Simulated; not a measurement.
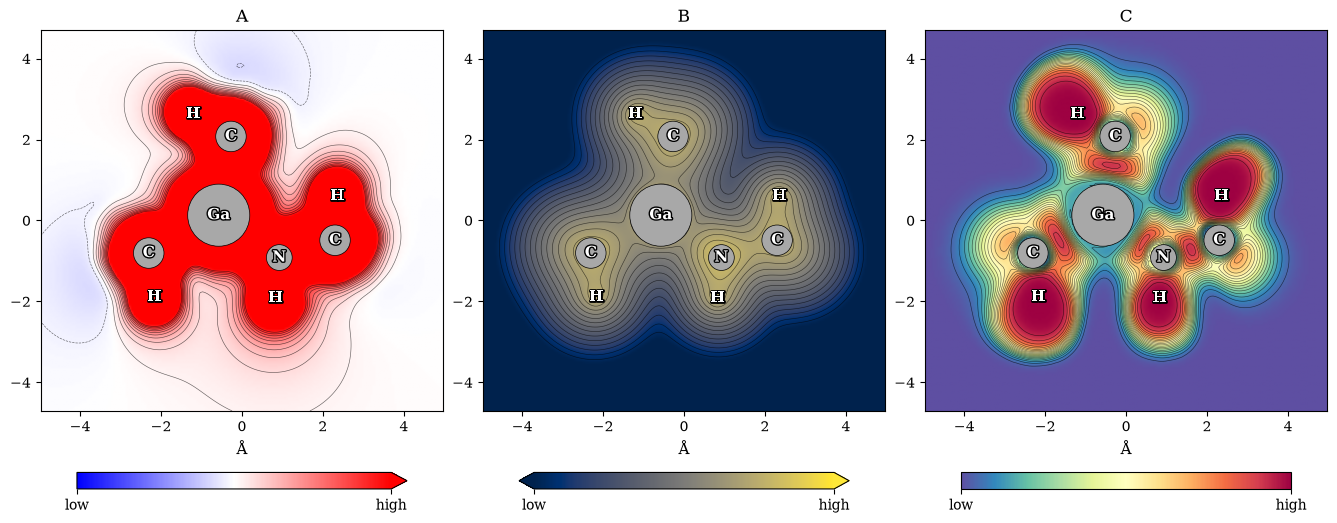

C$_{3}$H$_{10}$GaN (SMILES C[NH][Ga]([CH3])[CH3]): 3 fields on the plane of atoms C1, N2 and Ga3, with unlabelled colour scales. Grey discs cover the atomic cores.

Geometry: PBE0-D4/def2-TZVP.

Theory: RKS PBE0-D4/def2-TZVPP.

```
atom    x (Å)    y (Å)    z (Å)
   C  -1.2256   0.3806   1.9669
   N  -0.2390  -0.4056   1.2689
  Ga   0.3605  -0.1858  -0.4425
   C   1.7237  -1.4573  -1.0686
   C  -0.4342   1.3033  -1.4554
   H  -2.0960  -0.2118   2.2789
   H  -0.8216   0.8673   2.8646
   H  -1.5978   1.1744   1.3144
   H   0.1365  -1.1534   1.8306
   H   2.6295  -0.9291  -1.3777
   H   1.3612  -2.0116  -1.9382
   H   1.9938  -2.1758  -0.2927
   H  -0.2430   2.2556  -0.9543
   H  -0.0297   1.3639  -2.4668
   H  -1.5183   1.1852  -1.5281
```

**The panels show electron density, electron localisation function and electrostatic potential in some order. Assign them.**

Panel A: electrostatic potential (strongly positive close to the atoms and fading to about zero outside). Panel B: electron density. Panel C: electron localisation function. From the grid: C–N (1.44 Å): the density is about 2 e/Å³ at the midpoint; the ELF peaks at about 0.90 between the atoms (localised, covalent bonding). Ga–N (1.83 Å): ρ is about 0.9 e/Å³ halfway; the ELF peaks at about 0.85 in the valence shell of N, 0.6 Å from its nucleus, and is about 0.30 at the midpoint.

A run of the PBE0-D4/def2-TZVPP single point behind this (15 atoms in its input) took 3.4 s of wall time on one NVIDIA H100 GPU, with 2 threads of AMD EPYC 7R13. Command: `dft run in.yaml --threads 2 --pin off --events-out ev --progress --plain --max-ram 32768MiB --backend cuda --devices 0, --max-vram 18GiB`. The host and GPU were shared, so the time is rough. The program was a development build.
